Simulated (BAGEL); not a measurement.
# One shape, several levels: quartet C2H3O2

We compute a comparison of 3 runs (UHF/STO-3G, UHF/3-21G, UHF/6-31G*) of quartet C2H3O2. 

The calculation is run with BAGEL 1.2.2.

3 further runs of the same task are left out: 2 that didn't finish, 1 set aside as unsound or not needed.

### Step 1. Starting point

C2H3O2 has 7 atoms, charge 0, and is taken as a quartet. SMILES of the parent species: `CO[C]=O`. Geometry: relaxed at PBE0-D4/def2-TZVP. That shape belongs to the parent species and isn't relaxed for this state.

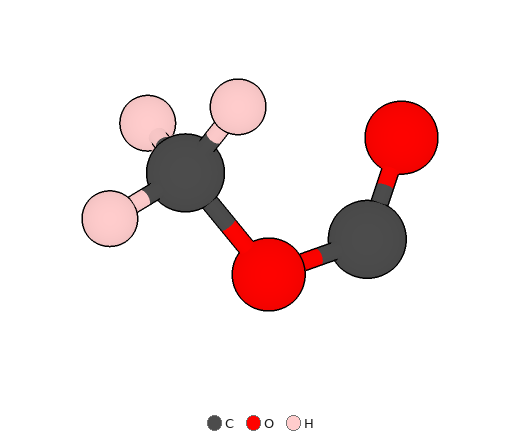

Viewed from a chosen angle; carbon dark grey, oxygen red, hydrogen pink.

### Step 2. The energy at UHF/STO-3G (density fitting with qzvpp-jkfit) (run 1)

The input, hf.json:

```json
{ "bagel" : [

{
  "title" : "molecule",
  "basis" : "sto-3g",
  "df_basis" : "qzvpp-jkfit",
  "angstrom" : true,
  "geometry" : [
    { "atom" : "C", "xyz" : [   -0.137400,    0.706100,   -0.167700 ] },
    { "atom" : "O", "xyz" : [   -0.791500,   -0.444000,    0.420600 ] },
    { "atom" : "C", "xyz" : [   -0.072000,   -1.531900,    0.481200 ] },
    { "atom" : "O", "xyz" : [    1.037700,   -1.750200,    0.135800 ] },
    { "atom" : "H", "xyz" : [    0.148900,    0.480100,   -1.194600 ] },
    { "atom" : "H", "xyz" : [   -0.870400,    1.507400,   -0.136900 ] },
    { "atom" : "H", "xyz" : [    0.745900,    0.964400,    0.416000 ] }
  ]
},
{ "title" : "uhf", "nopen" : 3 },
{ "title" : "print", "file" : "orbitals.molden", "orbitals" : true }

]}
```

On the command line:

```
$ BAGEL_NUM_THREADS=1 BAGEL hf.json > hf.out
```

What it wrote:

```text
* using 1 threads per process

  ===============================================================
  ===============================================================

  *** Geometry ***

  { "atom" : "C", "xyz" : [     -0.259648,      1.334336,     -0.316907 ] },
  { "atom" : "O", "xyz" : [     -1.495718,     -0.839038,      0.794819 ] },
  { "atom" : "C", "xyz" : [     -0.136060,     -2.894871,      0.909336 ] },
  { "atom" : "O", "xyz" : [      1.960969,     -3.307399,      0.256625 ] },
  { "atom" : "H", "xyz" : [      0.281380,      0.907258,     -2.257467 ] },
  { "atom" : "H", "xyz" : [     -1.644818,      2.848573,     -0.258704 ] },
  { "atom" : "H", "xyz" : [      1.409547,      1.822452,      0.786126 ] },

  Number of auxiliary basis functions:      358

  Since a DF basis is specified, we compute 2- and 3-index integrals:
    o Being stored without compression. Storage requirement is 0.002 GB

  Number of basis functions:       23
  Number of electrons      :       31

    * METHOD: MOLECULE                             0.08

  *** Open-shell HF ***

  === Nuclear Repulsion ===
   114.2592806256

      * DIIS with orbital gradients will be used.

  === UHF iteration (sto-3g) ===
      0       -223.77429719          0.04706227           0.01
      1       -223.91736861          0.02623982           0.01
      2       -223.95515966          0.01176272           0.01
      3       -223.96806826          0.00697469           0.01
      4       -223.97728133          0.00503355           0.01
      5       -223.98451624          0.00382944           0.01
      6       -223.99003262          0.00202993           0.01
      7       -223.99161132          0.00063211           0.01
      8       -223.99162593          0.00077795           0.01
      9       -223.99171951          0.00017611           0.01
[... 12 lines of this table left out ...]
     22       -223.99172812          0.00000002           0.01
     23       -223.99172812          0.00000002           0.01
     24       -223.99172812          0.00000001           0.01
     25       -223.99172812          0.00000001           0.01
    * SCF iteration converged.

    * S^2 (UHF) is 3.7552

    * Permanent dipole moment:
           (   -0.182541,    -0.560008,     0.236102) a.u.

    * METHOD: UHF                                  0.33

    * METHOD: PRINT                                0.00

  ===============================================================
```

It took 0.52 s on 1 thread of Arm Neoverse V1, shared host.

### Step 3. A single-point energy at UHF/3-21G (density fitting with qzvpp-jkfit) (run 2)

The input, input.json:

```json
{ "bagel" : [

{
  "title" : "molecule",
  "basis" : "3-21g",
  "df_basis" : "qzvpp-jkfit",
  "angstrom" : true,
  "geometry" : [
    { "atom" : "C", "xyz" : [   -0.137400,    0.706100,   -0.167700 ] },
    { "atom" : "O", "xyz" : [   -0.791500,   -0.444000,    0.420600 ] },
    { "atom" : "C", "xyz" : [   -0.072000,   -1.531900,    0.481200 ] },
    { "atom" : "O", "xyz" : [    1.037700,   -1.750200,    0.135800 ] },
    { "atom" : "H", "xyz" : [    0.148900,    0.480100,   -1.194600 ] },
    { "atom" : "H", "xyz" : [   -0.870400,    1.507400,   -0.136900 ] },
    { "atom" : "H", "xyz" : [    0.745900,    0.964400,    0.416000 ] }
  ]
},
{
  "title" : "uhf",
  "nopen" : 3
},
{
  "title" : "print",
  "file" : "orbitals.molden",
  "orbitals" : true
}

]}
```

On the command line:

```
$ BAGEL_NUM_THREADS=1 BAGEL input.json > input.out
```

What it wrote:

```text
* using 1 threads per process

  ===============================================================
  ===============================================================

  *** Geometry ***

  { "atom" : "C", "xyz" : [     -0.259648,      1.334336,     -0.316907 ] },
  { "atom" : "O", "xyz" : [     -1.495718,     -0.839038,      0.794819 ] },
  { "atom" : "C", "xyz" : [     -0.136060,     -2.894871,      0.909336 ] },
  { "atom" : "O", "xyz" : [      1.960969,     -3.307399,      0.256625 ] },
  { "atom" : "H", "xyz" : [      0.281380,      0.907258,     -2.257467 ] },
  { "atom" : "H", "xyz" : [     -1.644818,      2.848573,     -0.258704 ] },
  { "atom" : "H", "xyz" : [      1.409547,      1.822452,      0.786126 ] },

  Number of auxiliary basis functions:      358

  Since a DF basis is specified, we compute 2- and 3-index integrals:
    o Being stored without compression. Storage requirement is 0.005 GB

  Number of basis functions:       42
  Number of electrons      :       31

    * METHOD: MOLECULE                             0.08

  *** Open-shell HF ***

  === Nuclear Repulsion ===
   114.2592806256

      * DIIS with orbital gradients will be used.

  === UHF iteration (3-21g) ===
      0       -225.39305355          0.05608958           0.02
      1       -225.54077327          0.04728548           0.02
      2       -225.60696149          0.03101825           0.02
      3       -225.65053205          0.00806826           0.02
      4       -225.66040615          0.00504339           0.02
      5       -225.66931137          0.00400344           0.02
      6       -225.67358094          0.00361645           0.02
      7       -225.68199986          0.00205281           0.02
      8       -225.68389401          0.00161748           0.02
      9       -225.68506414          0.00088770           0.02
[... 17 lines of this table left out ...]
     27       -225.68513220          0.00000002           0.02
     28       -225.68513220          0.00000002           0.02
     29       -225.68513220          0.00000001           0.02
     30       -225.68513220          0.00000001           0.02
    * SCF iteration converged.

    * S^2 (UHF) is 3.7602

    * Permanent dipole moment:
           (   -0.331015,    -0.847576,     0.377584) a.u.

    * METHOD: UHF                                  0.82

    * METHOD: PRINT                                0.01

  ===============================================================
```

Wall time 1 s (1 thread of Arm Neoverse V1, shared host).

### Step 4. A single-point energy at UHF/6-31G(d) (density fitting with qzvpp-jkfit, spherical functions) (run 3)

The input, input.json:

```json
{ "bagel" : [

{
  "title" : "molecule",
  "basis" : "6-31gs.json",
  "df_basis" : "qzvpp-jkfit",
  "angstrom" : "true",
  "geometry" : [
    { "atom" : "C", "xyz" : [      -0.137400,       0.706100,      -0.167700 ] },
    { "atom" : "O", "xyz" : [      -0.791500,      -0.444000,       0.420600 ] },
    { "atom" : "C", "xyz" : [      -0.072000,      -1.531900,       0.481200 ] },
    { "atom" : "O", "xyz" : [       1.037700,      -1.750200,       0.135800 ] },
    { "atom" : "H", "xyz" : [       0.148900,       0.480100,      -1.194600 ] },
    { "atom" : "H", "xyz" : [      -0.870400,       1.507400,      -0.136900 ] },
    { "atom" : "H", "xyz" : [       0.745900,       0.964400,       0.416000 ] }
  ]
},

{
  "title" : "uhf",
  "nopen" : 3
},

{
  "title" : "print",
  "file" : "orbitals.molden",
  "orbitals" : "true"
}

]}
```

The basis set 6-31G* is read from a file made from the Basis Set Exchange's data (not shown).

On the command line:

```
$ BAGEL_NUM_THREADS=1 BAGEL input.json > input.out
```

What it wrote:

```text
* using 1 threads per process

  ===============================================================
  ===============================================================

  *** Geometry ***

  { "atom" : "C", "xyz" : [     -0.259648,      1.334336,     -0.316907 ] },
  { "atom" : "O", "xyz" : [     -1.495718,     -0.839038,      0.794819 ] },
  { "atom" : "C", "xyz" : [     -0.136060,     -2.894871,      0.909336 ] },
  { "atom" : "O", "xyz" : [      1.960969,     -3.307399,      0.256625 ] },
  { "atom" : "H", "xyz" : [      0.281380,      0.907258,     -2.257467 ] },
  { "atom" : "H", "xyz" : [     -1.644818,      2.848573,     -0.258704 ] },
  { "atom" : "H", "xyz" : [      1.409547,      1.822452,      0.786126 ] },

  Number of auxiliary basis functions:      358

  Since a DF basis is specified, we compute 2- and 3-index integrals:
    o Being stored without compression. Storage requirement is 0.011 GB

  Number of basis functions:       62
  Number of electrons      :       31

    * METHOD: MOLECULE                             0.11

  *** Open-shell HF ***

  === Nuclear Repulsion ===
   114.2592806256

      * DIIS with orbital gradients will be used.

  === UHF iteration (6-31gs.json) ===
      0       -226.56116368          0.04855952           0.04
      1       -226.73287952          0.04288579           0.04
      2       -226.83238539          0.02792769           0.04
      3       -226.90809504          0.00691124           0.04
      4       -226.91993393          0.00408044           0.04
      5       -226.93028929          0.00309965           0.04
      6       -226.93427232          0.00280458           0.04
      7       -226.94051625          0.00252305           0.04
      8       -226.94841212          0.00125974           0.04
      9       -226.94989742          0.00098720           0.04
[... 12 lines of this table left out ...]
     22       -226.95068148          0.00000001           0.04
     23       -226.95068148          0.00000001           0.04
     24       -226.95068148          0.00000001           0.04
     25       -226.95068148          0.00000001           0.04
    * SCF iteration converged.

    * S^2 (UHF) is 3.7644

    * Permanent dipole moment:
           (   -0.314922,    -0.722181,     0.333911) a.u.

    * METHOD: UHF                                  1.10

    * METHOD: PRINT                                0.01

  ===============================================================
```

Run time: 1.4 s. Hardware: 1 thread of Arm Neoverse V1, shared host.

### Step 5. Overview of the runs

```tsv
run	level	energy (Eh)	dipole moment (D)	⟨S²⟩	wall time
1	UHF/STO-3G (density fitting with qzvpp-jkfit)	-223.991728	1.61	3.755	0.52 s
2	UHF/3-21G (density fitting with qzvpp-jkfit)	-225.685132	2.50	3.760	1 s
3	UHF/6-31G* (density fitting with qzvpp-jkfit, spherical functions)	-226.950681	2.17	3.764	1.4 s
```

### Step 6. Summary of results

| quantity | value |
| --- | --- |
| run 3: total energy | -226.95068 Eh |
| run 3: dipole moment | 2.17 D |
| run 3: ⟨S²⟩ | 3.764 |

What this shows: The dipole moment (its size) runs from 1.61 D (UHF/STO-3G) to 2.50 D (UHF/3-21G). In run 1 the basis is minimal, so the values are rough. All runs together took 2.9 s, the longest 1.4 s.
